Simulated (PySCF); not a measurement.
## Electronic structure of C5H9OSi (SMILES [SiH3]O[C@H]1[CH]CC=C1) (doublet) in real space

Input file:

```
{"job": {"kind": "epr", "basis": "pcH-1"}, "charge": 0, "multiplicity": 2}
Si     2.568683     0.810454    -0.402165
O      1.086982     0.915265     0.230208
C      0.183076    -0.095378     0.642571
C     -1.126117     0.478768     1.034313
C     -2.216379    -0.056736     0.188753
C     -1.496658    -1.018051    -0.709284
C     -0.197486    -1.048485    -0.459066
H      2.907206     2.223471    -0.448344
H      2.568999     0.179823    -1.726819
H      3.464550     0.027950     0.459064
H      0.674850    -0.632503     1.475843
H     -1.230967     1.291086     1.724900
H     -2.994190    -0.558581     0.779241
H     -2.731948     0.724669    -0.385257
H     -2.016726    -1.595578    -1.453823
H      0.548526    -1.637229    -0.961548
```

Launched as:

```sh
OMP_NUM_THREADS=1 python probes_run.py task.json out
```

Geometry: GFN2-xTB.

All numbers below come from UKS B3LYP, pcH-1 on C H O Si, non-relativistic, mean-field spin-orbit, GIAO (PySCF).

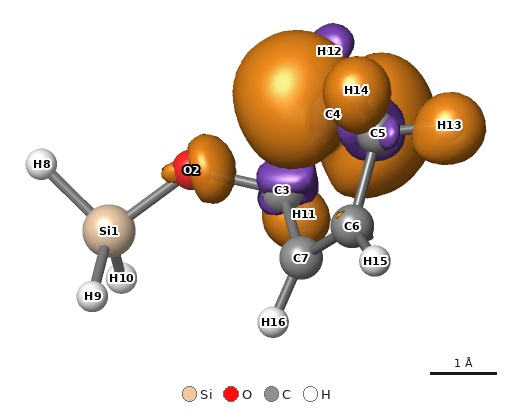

Figure 1. Isosurfaces of the spin density (α minus β) at +0.015 (orange) and −0.015 e/Å³ (purple), seen at a tilt.

Question: Describe the spin distribution.

Answer: The unpaired spin (1 electron) lies mostly on C4 (about 0.7), in electrons by Hirshfeld's partition.

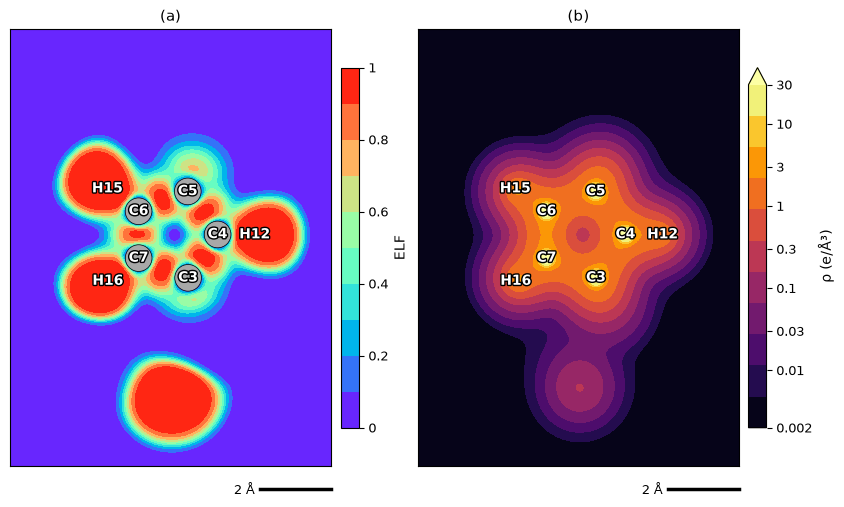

Figure 2. (a) ELF; (b) total electron density on the plane of atoms C6, C7 and H16. Grey discs cover the atomic cores in the ELF map.

Question: Describe what can be read from this map.

Answer: The section cuts through C and H sites.
C–C (1.32 Å): ρ is about 2.4 e/Å³ halfway; the ELF peaks at about 0.95 between the atoms: a multiple bond.
C–H (1.07 Å): the density is about 2.1 e/Å³ at the midpoint; the ELF climbs to about 1 towards the hydrogen, as it does in any bond to H; a covalent bond by its length.
C–C (1.48 Å): ρ at the midpoint is about 1.8 e/Å³; the ELF peaks at about 0.95 between the atoms (a covalent bond).

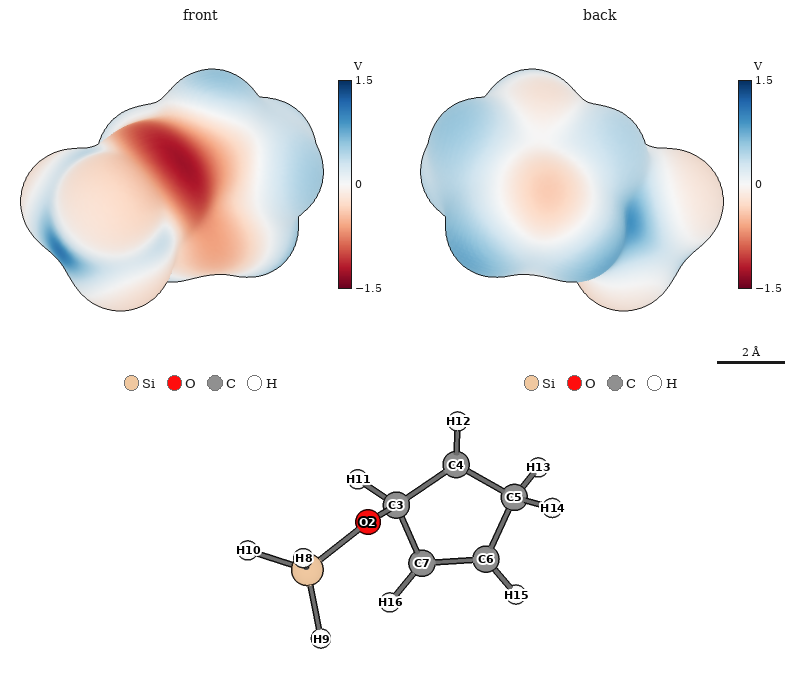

Figure 3. The electrostatic potential painted on the density surface at 0.001 e/bohr³, seen from the front and from behind; red is negative and blue positive. The bare structure is drawn below in the same view.

Question: Describe the electrostatic potential map.

Answer: The most negative region (about −1.2 V, or −28 kcal/mol for a unit charge) lies over O2, the most positive (about +0.9 V, or +21 kcal/mol for a unit charge) over Si1. O2 is a likely acceptor of a hydrogen bond.

Run time: the PySCF run behind this (16 atoms in its input) took 75 s (wall time) on one thread of Arm Neoverse V1, with a peak memory of 1 GiB. The host was shared, so the time is rough.
